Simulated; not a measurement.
System: CH4BCl3O.

Input

```
crystal:
  periodic: [false, false, false]
  atoms:
    - { symbol: B, position_ang: [0.073558, 0.486345, 0.043855] }
    - { symbol: Cl, position_ang: [-0.038785, 0.69306, 1.856798] }
    - { symbol: Cl, position_ang: [1.619108, 0.692846, -0.741574] }
    - { symbol: Cl, position_ang: [-1.414779, 0.390614, -0.879504] }
    - { symbol: O, position_ang: [0.258838, -2.064586, 0.533281] }
    - { symbol: C, position_ang: [-0.617906, -3.02769, -0.025651] }
    - { symbol: H, position_ang: [-0.100744, -3.992779, -0.166689] }
    - { symbol: H, position_ang: [-1.508811, -3.205708, 0.599076] }
    - { symbol: H, position_ang: [-0.964318, -2.673864, -1.012109] }
    - { symbol: H, position_ang: [-0.00866, -1.848438, 1.453618] }
basis:
  gaussian: { orbitals: def2-SVP }
hamiltonian:
  xc: b3lyp
relax:
  f_tol: 0.03
  max_steps: 50
output:
  orbitals: {}
```

Command:

```sh
dft run input.yaml --threads 4 --pin off --max-ram 5120MiB --backend cpu --events-out ev --progress --plain --runs-dir out
```

The fields are those of the run's last geometry, not of the input's.

Level of theory: RKS B3LYP/def2-SVP.

Q: Predict the electron density and electron localisation function between the atoms.

A: C–O (1.45 Å): the density is about 1.9 e/Å³ at the midpoint, with its minimum of 1.5 e/Å³ about 0.5 Å from C; the ELF peaks at about 0.90 between the atoms; a polar covalent bond.
B–O (1.63 Å): ρ is about 1.1 e/Å³ halfway; the ELF peaks at about 0.90 between the atoms; a polar covalent bond.
B–Cl (1.83 Å): ρ at the midpoint is about 1.2 e/Å³; the ELF peaks at about 0.90 between the atoms; a shared but strongly polarised pair.
C–H (1.10 Å): the density is about 2 e/Å³ at the midpoint; the ELF climbs to about 1 towards the hydrogen, as it does in any bond to H; an ordinary covalent bond to hydrogen.

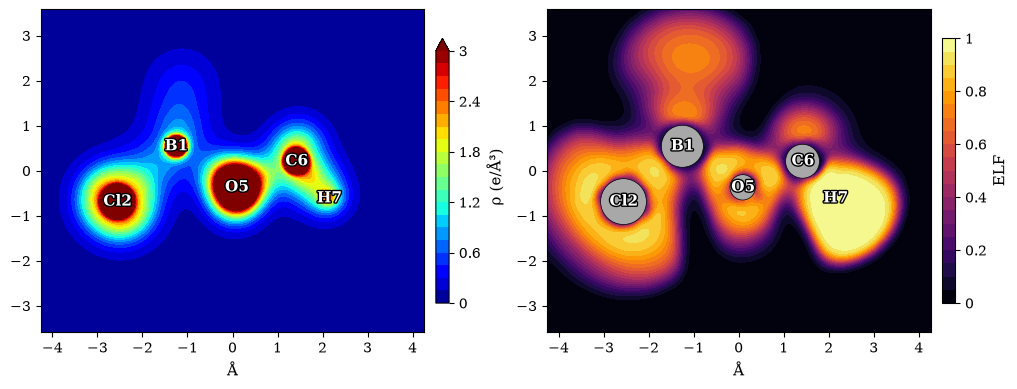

Computed electron density and electron localisation function on the plane of atoms O5, C6 and H7, in this order. Grey discs cover the atomic cores in the ELF map. 

Cost: a run of the B3LYP/def2-SVP relaxation behind this (10 atoms in its input) took 58 s (wall time) on 4 threads of Intel Xeon Platinum 8259CL (Skylake/Cascade Lake), with a peak memory of 0.32 GiB. The host was shared with other jobs. The program was a development build.
